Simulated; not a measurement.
# Run report: C$_{3}$H$_{7}$AlB$_{2}$, nudged elastic band (part 2 of 2)

The same run, continued: C$_{3}$H$_{7}$AlB$_{2}$; RKS r2SCAN/cc-pVDZ. It belongs to a series of runs on one base structure; here: band between the two ends.

Geometry of the input (Å):
```
B  -2.4176  0.0235  0.4828
C  -1.9657  1.4260  0.6138
C  -1.0721  2.4037  0.5027
Al -0.2078  0.8139  -0.1320
B  1.2573  -0.4368  -0.9472
C  2.2471  -1.3234  -0.1345
H  -3.0338  -0.3139  -0.5046
H  -2.3396  -0.7167  1.4397
H  -1.1345  3.4669  0.7455
H  1.2560  -0.5242  -2.1561
H  1.8233  -2.3490  -0.2104
H  3.2361  -1.3987  -0.6197
H  2.3719  -1.1059  0.9349
```

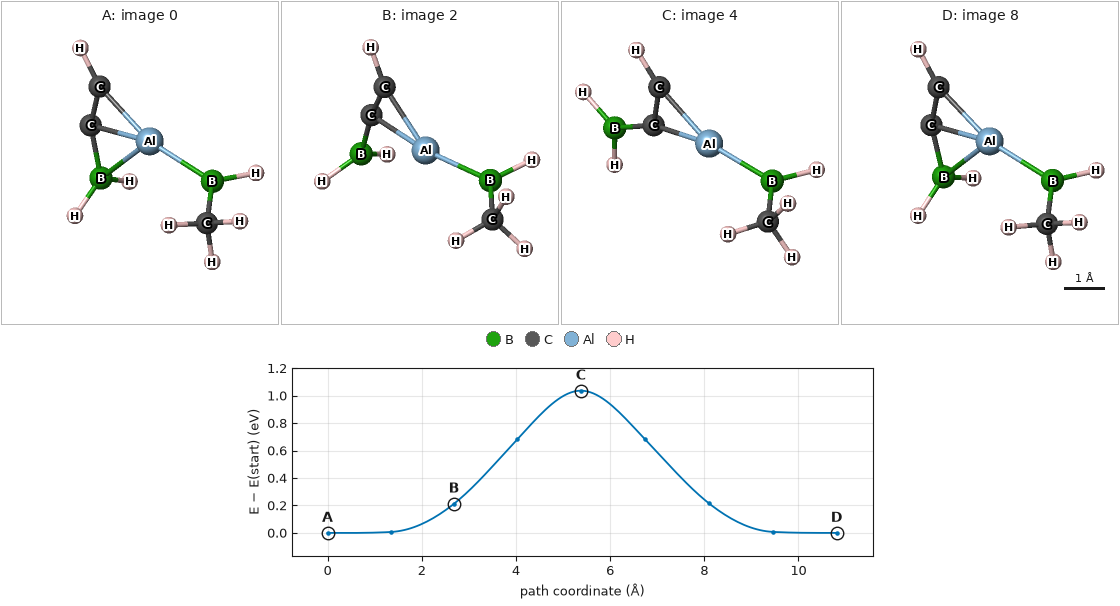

Figure 1. Images of the last band (counted from 0; ball-and-stick, seen at a tilt) above the energy along the path; the line is a cubic interpolation that uses the forces. The highest image is number 4, 1.037 eV above the start and 1.037 eV above the end (the climbing image); start and end have the same energy. The path is 10.81 Å long. The band converged in 29 iterations.

```
Total energy: -11167.57230608 eV, -410.4007125959 hartree
Atom 0 at    -3.326913     0.525028     0.788873 Å, force    -0.003014    -0.007875     0.010739 eV/Å
Atom 1 at    -1.831358     0.703601     0.421697 Å, force     0.005046     0.009573    -0.003780 eV/Å
Atom 2 at    -1.007545     1.784795     0.587710 Å, force    -0.006817    -0.005962     0.000805 eV/Å
Atom 3 at    -0.057325     0.335855    -0.235399 Å, force     0.005306     0.005378     0.000612 eV/Å
Atom 4 at     1.634180    -0.557070    -1.105051 Å, force    -0.008065    -0.000655    -0.001794 eV/Å
Atom 5 at     2.738281    -1.379563    -0.368157 Å, force     0.001205    -0.012785     0.002787 eV/Å
Atom 6 at    -3.925096    -0.502825     0.574688 Å, force     0.000326     0.001382    -0.005006 eV/Å
Atom 7 at    -3.913486     1.450028     1.312329 Å, force    -0.001590     0.001054    -0.001968 eV/Å
Atom 8 at    -1.266579     2.762738     1.029976 Å, force     0.004396    -0.000068    -0.001578 eV/Å
Atom 9 at     1.769582    -0.405639    -2.302596 Å, force     0.000112     0.000180    -0.001782 eV/Å
Atom 10 at     2.907769    -2.339394    -0.892667 Å, force     0.000185     0.003550     0.000949 eV/Å
Atom 11 at     3.695442    -0.834854    -0.500993 Å, force     0.002589     0.004815     0.000048 eV/Å
Atom 12 at     2.603651    -1.577500     0.704393 Å, force     0.000322     0.001414    -0.000032 eV/Å
Dipole moment:     0.466510    -0.132983    -0.059436 e Å
this run last wrote the band of iteration 29 to [file]
```

The last band as extended XYZ (Å, eV, eV/Å)
```
13
Properties=species:S:1:pos:R:3:forces:R:3 image=0 energy=-11168.60890
B    -2.4176    0.0235    0.4828    0.0000   0.0037   0.0086
C    -1.9657    1.4260    0.6138    0.0015  -0.0149  -0.0027
C    -1.0721    2.4037    0.5027    0.0059   0.0094  -0.0043
Al   -0.2078    0.8139   -0.1320   -0.0071   0.0040  -0.0001
B     1.2573   -0.4368   -0.9472   -0.0020  -0.0085   0.0079
C     2.2471   -1.3234   -0.1345    0.0090  -0.0006  -0.0145
H    -3.0338   -0.3139   -0.5046    0.0043   0.0010  -0.0003
H    -2.3396   -0.7167    1.4397   -0.0030   0.0031  -0.0036
H    -1.1345    3.4669    0.7455   -0.0020  -0.0051   0.0024
H     1.2560   -0.5242   -2.1561    0.0023   0.0012  -0.0040
H     1.8233   -2.3490   -0.2104   -0.0016   0.0061  -0.0012
H     3.2361   -1.3987   -0.6197   -0.0078  -0.0009   0.0046
H     2.3719   -1.1059    0.9349    0.0005   0.0015   0.0073
13
Properties=species:S:1:pos:R:3:forces:R:3 image=1 energy=-11168.60209
B    -2.5965    0.1427    0.5595    0.0065  -0.0037  -0.0023
C    -1.9617    1.4798    0.6143    0.0000   0.0034   0.0022
C    -0.9496    2.3226    0.4477   -0.0021   0.0043   0.0014
Al   -0.3178    0.5888   -0.1031    0.0026   0.0059  -0.0010
B     1.1737   -0.6264   -0.9326   -0.0041  -0.0019   0.0011
C     2.3075   -1.3680   -0.1649   -0.0050  -0.0006   0.0001
H    -3.2648   -0.1574   -0.4060    0.0097  -0.0028  -0.0031
H    -2.6217   -0.5420    1.5592    0.0124  -0.0083  -0.0043
H    -0.8731    3.3965    0.6307    0.0006   0.0039   0.0022
H     1.1552   -0.6969   -2.1431   -0.0060  -0.0045  -0.0021
H     2.5349   -2.3546   -0.6050   -0.0039   0.0000   0.0033
H     3.2175   -0.7612   -0.3682   -0.0047   0.0011   0.0012
H     2.2169   -1.4586    0.9262   -0.0059   0.0031   0.0014
13
Properties=species:S:1:pos:R:3:forces:R:3 image=2 energy=-11168.39560
B    -3.0137    0.3094    0.6833    0.0729  -0.0431  -0.0168
C    -1.9789    1.3428    0.5339   -0.0362   0.0991   0.0168
C    -0.8960    2.1037    0.3985    0.0174   0.0348  -0.0230
Al   -0.3162    0.3357   -0.0256   -0.0588  -0.0014   0.0215
B     1.3554   -0.6244   -0.8934   -0.0403   0.0050   0.0313
C     2.5487   -1.3914   -0.2460   -0.0469  -0.0085   0.0096
H    -3.7130   -0.0236   -0.2445    0.0670   0.0132  -0.0484
H    -3.2429   -0.0948    1.8005    0.1073  -0.1768  -0.0139
H    -0.8298    3.1889    0.5149    0.0798   0.0470  -0.0344
H     1.4055   -0.4395   -2.0943   -0.0706  -0.0142   0.0204
H     2.7399   -2.3236   -0.8126   -0.0299   0.0125   0.0177
H     3.4645   -0.7907   -0.4250   -0.0424   0.0219   0.0020
H     2.4970   -1.6273    0.8251   -0.0193   0.0105   0.0171
13
Properties=species:S:1:pos:R:3:forces:R:3 image=3 energy=-11167.92504
B    -3.2893    0.4839    0.7557    0.0122  -0.0453   0.0205
C    -1.8837    0.9247    0.4666   -0.0089   0.0730   0.0084
C    -0.9581    1.9172    0.4955   -0.0006   0.0540  -0.0352
Al   -0.0700    0.3743   -0.1148    0.0025   0.0041   0.0295
B     1.5789   -0.5893   -0.9975   -0.0336  -0.0220   0.0259
C     2.7041   -1.4304   -0.3237    0.0053   0.0065   0.0228
H    -3.9818   -0.0842   -0.0499   -0.0146   0.1319  -0.1800
H    -3.7292    0.6650    1.8655    0.0587  -0.2553   0.1960
H    -1.1554    2.9761    0.7098    0.0379   0.0839  -0.1321
H     1.6818   -0.3773   -2.1911   -0.0410  -0.0069   0.0301
H     2.8885   -2.3567   -0.8995   -0.0049  -0.0077  -0.0010
H     3.6474   -0.8566   -0.4406   -0.0195  -0.0015   0.0041
H     2.5874   -1.6814    0.7390    0.0066  -0.0147   0.0112
13
Properties=species:S:1:pos:R:3:forces:R:3 image=4 energy=-11167.57229
B    -3.3269    0.5250    0.7889   -0.0030  -0.0079   0.0107
C    -1.8314    0.7036    0.4217    0.0050   0.0096  -0.0038
C    -1.0075    1.7848    0.5877   -0.0068  -0.0060   0.0008
Al   -0.0573    0.3359   -0.2354    0.0053   0.0054   0.0006
B     1.6342   -0.5571   -1.1051   -0.0081  -0.0007  -0.0018
C     2.7383   -1.3796   -0.3682    0.0012  -0.0128   0.0028
H    -3.9251   -0.5028    0.5747    0.0003   0.0014  -0.0050
H    -3.9135    1.4500    1.3123   -0.0016   0.0011  -0.0020
H    -1.2666    2.7627    1.0300    0.0044  -0.0001  -0.0016
H     1.7696   -0.4056   -2.3026    0.0001   0.0002  -0.0018
H     2.9078   -2.3394   -0.8927    0.0002   0.0036   0.0009
H     3.6954   -0.8349   -0.5010    0.0026   0.0048   0.0000
H     2.6037   -1.5775    0.7044    0.0003   0.0014   0.0000
13
Properties=species:S:1:pos:R:3:forces:R:3 image=5 energy=-11167.92470
B    -3.2803    0.4562    0.7928    0.0133  -0.0143  -0.0204
C    -1.8605    0.8641    0.5185   -0.0127   0.0665   0.0324
C    -0.9162    1.8392    0.5730    0.0326   0.0038   0.0474
Al   -0.1209    0.3671   -0.2904   -0.0002   0.0201  -0.0079
B     1.5267   -0.6307   -1.1474   -0.0312  -0.0005  -0.0176
C     2.6899   -1.2998   -0.3440   -0.0285  -0.0093  -0.0047
H    -3.5728   -0.5510    1.3861    0.0989   0.0084   0.1863
H    -4.1713    1.1494    0.3639   -0.0835  -0.0981  -0.3021
H    -1.0118    2.8006    1.0960    0.1065  -0.0057   0.1095
H     1.6256   -0.6222   -2.3557   -0.0228  -0.0047  -0.0111
H     2.8967   -2.3089   -0.7498   -0.0192   0.0086  -0.0007
H     3.6143   -0.7317   -0.5775   -0.0248   0.0149  -0.0064
H     2.6010   -1.3670    0.7494   -0.0284   0.0104  -0.0048
13
Properties=species:S:1:pos:R:3:forces:R:3 image=6 energy=-11168.39285
B    -3.0327    0.2990    0.6104    0.0480  -0.0206  -0.0341
C    -1.9212    1.2589    0.6597   -0.0028   0.0998   0.0539
C    -0.8224    2.0038    0.5526    0.0117   0.0273   0.0398
Al   -0.3522    0.3207   -0.2055   -0.0510  -0.0123   0.0238
B     1.3184   -0.6823   -1.0327   -0.0531  -0.0004   0.0105
C     2.5273   -1.2578   -0.2268   -0.0406  -0.0083   0.0028
H    -3.2217   -0.5006    1.4966    0.0887  -0.0056   0.0094
H    -3.8434    0.4329   -0.2782    0.0810  -0.1611  -0.1248
H    -0.6800    3.0260    0.9144    0.0884   0.0347   0.0063
H     1.3900   -0.7222   -2.2428   -0.0549   0.0168   0.0131
H     2.7624   -2.2820   -0.5765   -0.0380   0.0136  -0.0028
H     3.4214   -0.6723   -0.5268   -0.0442   0.0159  -0.0020
H     2.4746   -1.2589    0.8704   -0.0331   0.0003   0.0041
13
Properties=species:S:1:pos:R:3:forces:R:3 image=7 energy=-11168.60146
B    -2.6108    0.1397    0.5190    0.0070  -0.0024  -0.0003
C    -1.9518    1.4601    0.6487   -0.0010   0.0023   0.0006
C    -0.9253    2.2926    0.5241   -0.0019   0.0049   0.0001
Al   -0.3262    0.5796   -0.1209    0.0017   0.0063   0.0020
B     1.1678   -0.6280   -0.9576   -0.0019   0.0014   0.0017
C     2.3050   -1.3429   -0.1689   -0.0049  -0.0011   0.0006
H    -2.6465   -0.6037    1.4753    0.0103  -0.0024  -0.0013
H    -3.2873   -0.0883   -0.4604    0.0111  -0.0092  -0.0041
H    -0.8276    3.3526    0.7674   -0.0023   0.0057  -0.0008
H     1.1578   -0.7183   -2.1663   -0.0052   0.0012   0.0010
H     2.5396   -2.3402   -0.5800   -0.0041  -0.0013  -0.0019
H     3.2105   -0.7355   -0.3901   -0.0042  -0.0011   0.0024
H     2.2152   -1.4024    0.9245   -0.0047  -0.0041   0.0001
13
Properties=species:S:1:pos:R:3:forces:R:3 image=8 energy=-11168.60895
B    -2.4224    0.0239    0.4832   -0.0023  -0.0058  -0.0016
C    -1.9656    1.4243    0.6146   -0.0050  -0.0007   0.0017
C    -1.0706    2.4007    0.5035    0.0104  -0.0016  -0.0055
Al   -0.2097    0.8087   -0.1315   -0.0042   0.0038   0.0012
B     1.2606   -0.4356   -0.9479    0.0017  -0.0003   0.0013
C     2.2509   -1.3215   -0.1355    0.0025  -0.0007  -0.0017
H    -2.3496   -0.7176    1.4392    0.0011   0.0022   0.0006
H    -3.0372   -0.3109   -0.5060    0.0027   0.0016   0.0009
H    -1.1319    3.4638    0.7460   -0.0024   0.0001   0.0023
H     1.2622   -0.5190   -2.1571   -0.0004   0.0001  -0.0001
H     1.8166   -2.3434   -0.2032   -0.0004   0.0013   0.0002
H     3.2371   -1.4084   -0.6233   -0.0031   0.0001   0.0008
H     2.3804   -1.0996    0.9328   -0.0007  -0.0001   0.0001
```

Key numbers

| quantity | value |
| --- | --- |
| outcome | converged |
| highest image above the start | 1.037 eV |
| highest image above the end | 1.037 eV |
| wall time | 8.2 min (CPU time 16 min) |
| peak memory | 0.21 GiB |

Remarks

Whether the highest image is a saddle point, and of what order, was not checked.

Hardware used: 2 threads of Intel Xeon 6975P-C (Granite Rapids). The host was shared, and the program was a development build.
